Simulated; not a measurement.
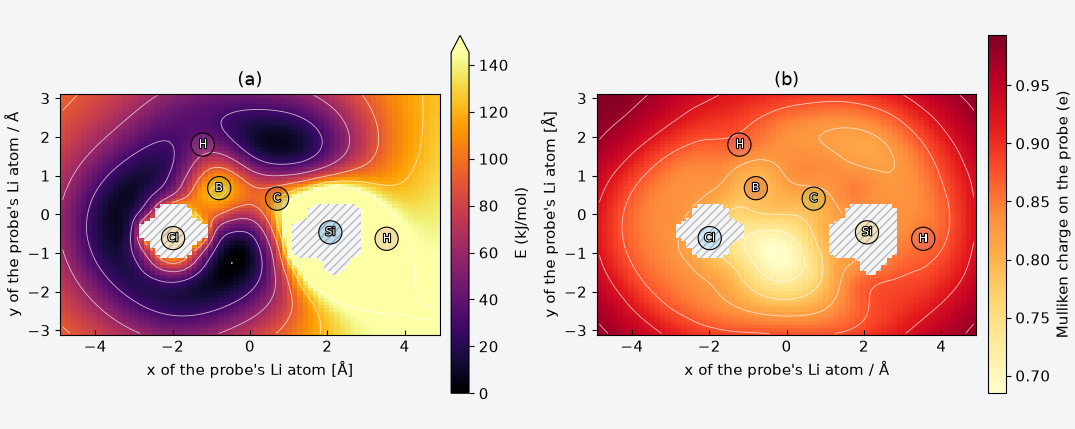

CH₂BClSi (SMILES [SiH]#CBCl) with the probe Li+. 
- The probe is moved over a plane parallel to the molecule's main plane, 1.70 Å above it.
- The first coordinate is: x of the probe's Li atom; the second: y of the probe's Li atom.
- Nothing is relaxed (molecule and probe rigid).
- The scan uses a 23 × 15 grid. At 20 points there is no value (left out of the scan, as a rule where atoms come close).
- Points are written as (first, second).
- Energies: kJ/mol, counted from the lowest grid point.
- The restricted reference is unstable at some or all points, so the energies there are unreliable.
- Method: RHF-MP2, frozen core/def2-SVP.

Panel (a) is the energy; panel (b) is the computed Mulliken charge on the probe, in e.

In the figure: a smooth colour map with a few white contour lines, labelled circles for the molecule's atoms, projected on the plane, one colour for all values above the top of the scale, hatched blanks where no value was computed. Between grid points the surface is interpolated.

Question: How does the Mulliken charge on the probe vary over the map, and what is it at the lowest grid point?

Answer: Leaving out the highest fifth of the energies, it runs from 0.69 e at (−0.44 Å, −0.88 Å) [nearest 1 B at 2.33 Å and 1 Cl at 2.31 Å] to 0.99 e at (−4.84 Å, 3.08 Å). At the lowest grid point, (−0.44 Å, −1.32 Å) [nearest 1 Cl at 2.40 Å], it is 0.70 e.

```
y of the probe's Li atom ↓, x of the probe's Li atom →  −4.84  −3.96  −3.08  −2.20  −1.32  −0.44  0.44  1.32  2.20  3.08  3.96  4.84
                                                  3.08   0.99   0.98   0.96   0.94   0.92   0.91  0.89  0.89  0.90  0.93  0.96  0.98
                                                  2.64   0.99   0.97   0.94   0.92   0.90   0.88  0.86  0.85  0.86  0.90  0.94  0.97
                                                  2.20   0.98   0.96   0.92   0.89   0.88   0.85  0.83  0.82  0.83  0.87  0.92  0.96
                                                  1.76   0.97   0.93   0.89   0.87   0.86   0.84  0.83  0.82  0.81  0.85  0.90  0.95
                                                  1.32   0.95   0.91   0.86   0.84   0.83   0.82  0.84  0.83  0.82  0.83  0.88  0.94
                                                  0.88   0.94   0.89   0.84   0.83   0.81   0.80  0.83  0.84  0.84  0.83  0.87  0.93
                                                  0.44   0.93   0.87   0.84   0.83   0.79   0.79  0.81  0.83  0.84  0.83  0.86  0.93
                                                  0.00   0.92   0.86   0.84      –   0.77   0.78  0.78  0.82     –  0.84  0.86  0.92
                                                 −0.44   0.92   0.86   0.84      –      –   0.72  0.76     –     –  0.84  0.86  0.92
                                                 −0.88   0.92   0.86   0.84      –   0.74   0.69  0.73     –     –  0.85  0.87  0.93
                                                 −1.32   0.93   0.87   0.84   0.81   0.77   0.70  0.72  0.81     –  0.87  0.89  0.94
                                                 −1.76   0.94   0.89   0.85   0.83   0.79   0.73  0.74  0.82  0.87  0.88  0.90  0.94
                                                 −2.20   0.96   0.91   0.87   0.84   0.81   0.78  0.78  0.83  0.88  0.89  0.92  0.96
                                                 −2.64   0.97   0.93   0.89   0.86   0.84   0.83  0.83  0.85  0.88  0.91  0.94  0.97
                                                 −3.08   0.98   0.95   0.92   0.89   0.88   0.88  0.87  0.88  0.90  0.93  0.96  0.98
```

The table holds every second grid line.

The MP2/def2-SVP run behind this (7 atoms in its input) needed 18 min (wall time) on one thread of Arm Neoverse V2. The command was `dft run input.yaml --threads 1 --pin off --max-ram 2560MiB --backend cpu --events-out ev --progress --plain --runs-dir out`. The host was shared, so the time is rough. The program was a development build.
